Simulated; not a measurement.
# Electronic density of states of glassy Ba₄.₂Hf₃₀.₆O₆₅.₃

Glassy Ba₄.₂Hf₃₀.₆O₆₅.₃. The cell has 216 atoms. It was melted and quenched with a classical force field, with Zr in place of Hf, then relaxed with the functional used here. Computed with RPBE (a plane-wave cutoff of 420 eV and the Γ point alone). The curves show what each element contributes.

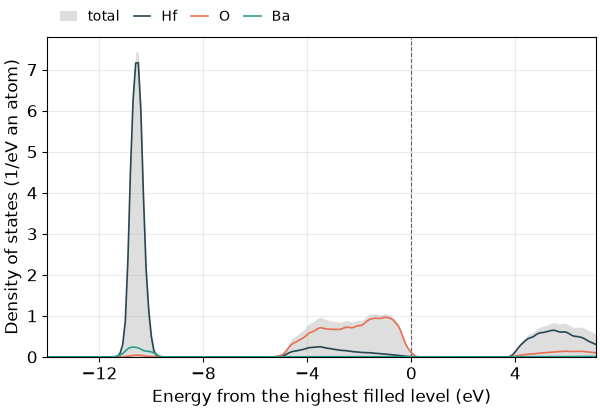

The gap between the highest filled and the lowest empty level is 4.0 eV. Only the Γ point was run; other k-points may narrow this a little. The uppermost 1.5 eV of filled states are almost all O p. In the first eV above the gap, Hf d has the largest share (about 75 %). From −11.3 to −9.7 eV lie the Hf f states, 14 electrons an atom; RPBE puts them too high, by one to three eV. Gaps from RPBE are as a rule too small. Spin–orbit coupling is left out. This cell is one sample of the disorder; single levels at the edges of the gap, and with them its width, differ from sample to sample.

Cost of the run (SCF and DOS, RPBE, Ba3Hf22O47, 216 atoms, k-mesh 1×1×1, cutoff 420 eV): 5.2 min of wall time on 8 threads of Arm Neoverse V1, shared host.
